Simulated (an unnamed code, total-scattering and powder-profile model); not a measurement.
# A powder scan of Li2SnP2

Simulated profile: kinematic lines, pseudo-Voigt shape with a Gaussian part from the instrument and a Lorentzian part 0.9λ/(D cos θ) + 4ε tan θ from the sample; no absorption or asymmetry.

Set-up: Cu Kα1+Kα2 X-rays, λ = 1.5406 Å (Kα1); 5° to 70° in steps of 0.013°; instrument width H² = U tan²θ + V tan θ + W with U = 0.00604, V = -0.0012, W = 0.0105 deg²; strongest peak 3000 counts, Poisson noise, background 5 % of it at low angle. The phase is pure Li2SnP2. A made-up structure: cell and coordinates come from a PBEsol relaxation of a made-up starting structure. Peaks picked from the smoothed scan:

```tsv
2θ (°)	height	FWHM (°)
13.306	100.0	0.156
26.396	25.9	0.177
26.777	4.6	0.140
29.669	86.2	0.184
37.963	55.7	0.207
40.650	3.5	0.193
46.574	22.4	0.243
48.658	15.5	0.223
49.115	20.0	0.245
54.524	3.7	0.428
55.179	3.3	0.195
56.205	10.7	0.257
61.593	10.1	0.285
62.185	4.9	0.182
63.495	4.4	0.299
```

Picked widths are read at half the prominence, so those of peaks with close neighbours or at the end of the range are artefacts. Each line has a Kα2 partner, which isn't picked apart here.

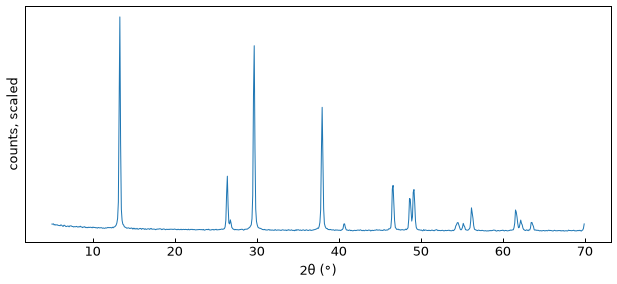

Q: What cell do the peaks give, and how far can it be trusted?

On hexagonal axes (1/d² = 4(h² + hk + k²)/(3a²) + l²/c²) the peaks free of neighbours at other d are 13.306° = 001, 29.669° = 011, 37.963° = 012, 40.650° = 003, 46.574° = 110, 55.179° = 004, 56.205° = 201, 61.593° = 202, 62.185° = 104, 63.495° = 113. Least squares on the picked positions gives a = 3.8963 Å, c = 6.6525 Å, r.m.s. 0.0086° in 2θ. The other picked peaks are weak, overlap or lie at the end of the range, and are left out of the fit. Where Kα1 and Kα2 aren't resolved the maximum lies above the Kα1 position, which biases the cell low.

The simulation used a = 3.8971 Å, c = 6.6528 Å in P-3m1, with crystallites of 100 nm; 16 lines above 0.2 % of the strongest lie in the range and 15 maxima were picked. The fitted edges miss the true ones by up to 0.0008 Å.

In the true structure no condition holds for general hkl: the lattice is primitive. The space group sets no further condition on zones or rows. Absences alone leave P3, P-3, P312, P321, P3m1, P31m, P-31m, P-3m1, P6, P-6, P6/m, P622, P6mm, P-6m2, P-62m and P6/mmm; intensities must choose among them.

Cost of the run (unnamed code, cell relaxation, PBEsol, Li2SnP2, 5 atoms, k-mesh 8×8×4, cutoff 420 eV): 5.3 s of wall time on 4 threads of Arm Neoverse V2, shared host.

[Logs are printed without paths, hosts, clocks, repeated set-up lines and the standing remarks that a program may print on its own settings, such as how far it seeks lower states.]

[A formula made up here can match a known compound.]
